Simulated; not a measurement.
## Electronic structure of CH₅InSi₂ in real space

Input file:

```
crystal:
  periodic: [false, false, false]
  atoms:
    - {symbol: C, position_ang: [-2.152616, 1.853534, -0.255198]}
    - {symbol: In, position_ang: [0.284651, -0.294245, -2.217752]}
    - {symbol: Si, position_ang: [-0.452636, 1.454462, -0.141197]}
    - {symbol: Si, position_ang: [-3.153740, 1.126958, -1.616401]}
    - {symbol: H, position_ang: [-2.646318, 2.524419, 0.460828]}
    - {symbol: H, position_ang: [0.226927, 2.129544, 1.027275]}
    - {symbol: H, position_ang: [-2.224241, 0.251989, -2.439847]}
    - {symbol: H, position_ang: [-3.739556, 2.110342, -2.581773]}
    - {symbol: H, position_ang: [-4.272692, 0.229933, -1.185789]}
basis:
  gaussian:
    orbitals: def2-TZVPD
hamiltonian:
  xc: pbe0
output: {forces: true, orbitals: {seedname: orbitals}}
```

Run with:

```sh
dft run input.yaml --threads 2 --pin off --max-ram 4350MiB --events-out events.jsonl --progress --plain --runs-dir runs
```

Geometry: B3LYP-D3(BJ)/def2-SVP; core potentials replace the inner electrons of In.

Method: isolated molecule in a Gaussian basis; Kohn-Sham density functional theory, functional PBE0.

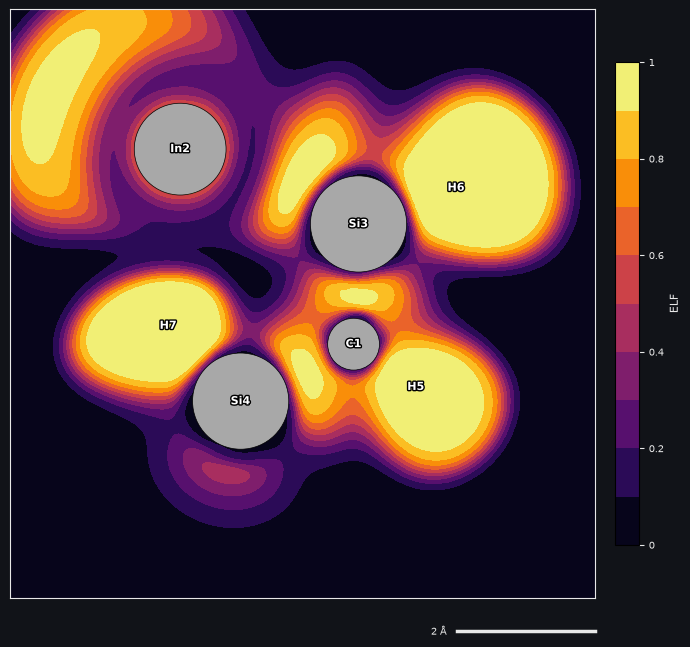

Figure 1. Electron localisation function on the plane of atoms Si4, C1 and H5. Grey discs cover the atomic cores.

### Read the bonding off the picture.

- Atoms in the plane: C, In, Si and H.
- C–Si (1.75 Å): the ELF peaks at about 0.95 between the atoms, as expected for a covalent bond.
- In–Si (2.81 Å): the ELF peaks at about 0.95 between the atoms, as expected for a covalent bond.
- C–H (1.10 Å): the ELF climbs to about 1 towards the hydrogen, as it does in any bond to H; a covalent bond by its length.
- C–Si (1.84 Å): the ELF peaks at about 0.95 between the atoms; a covalent bond.
- Si–H (1.51 Å): the ELF climbs to about 1 towards the hydrogen.

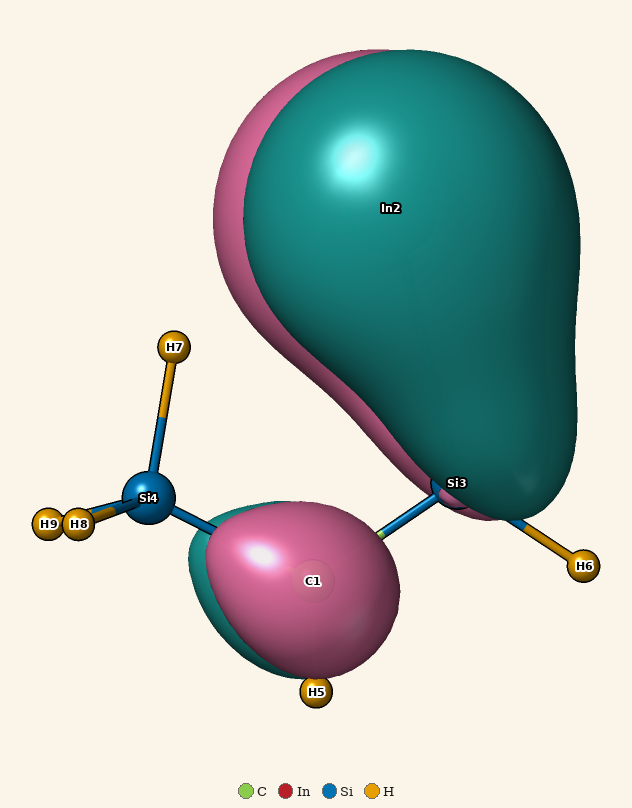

Figure 2. The LUMO at ±0.08 Å⁻³ᐟ² (teal and pink are the two phases), seen across its widest extent.

### Where does this orbital lie, and at what energy?

By Hirshfeld shares it lies mainly on In2 (about 65 %), Si3 (about 15 %) and C1 (about 10 %). Its energy is −2.41 eV.

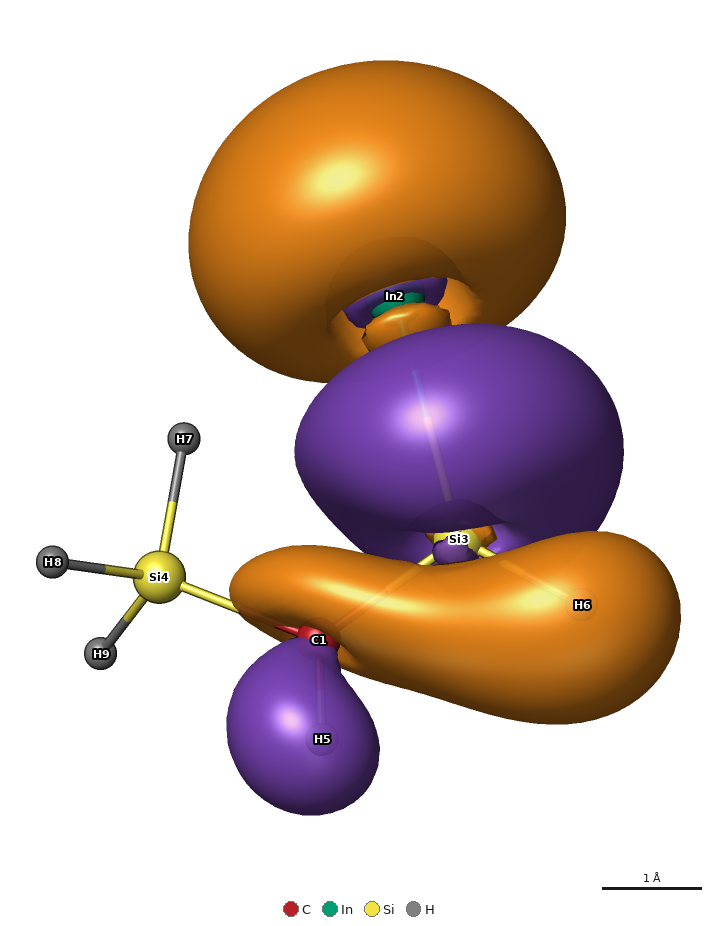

Figure 3. One frontier orbital at ±0.06 Å⁻³ᐟ² (orange and purple are the two phases), seen at an oblique angle.

### Which orbital is it: HOMO or LUMO?

The HOMO, at −5.93 eV. It lies mainly on In2 (about 50 %), Si3 (about 35 %) and H6 (about 5 %).

The run behind this (9 atoms in its input) needed 7.8 s of wall time on 2 threads of Intel Xeon Platinum 8375C (Ice Lake). The host was shared with other jobs. The program was a development build.
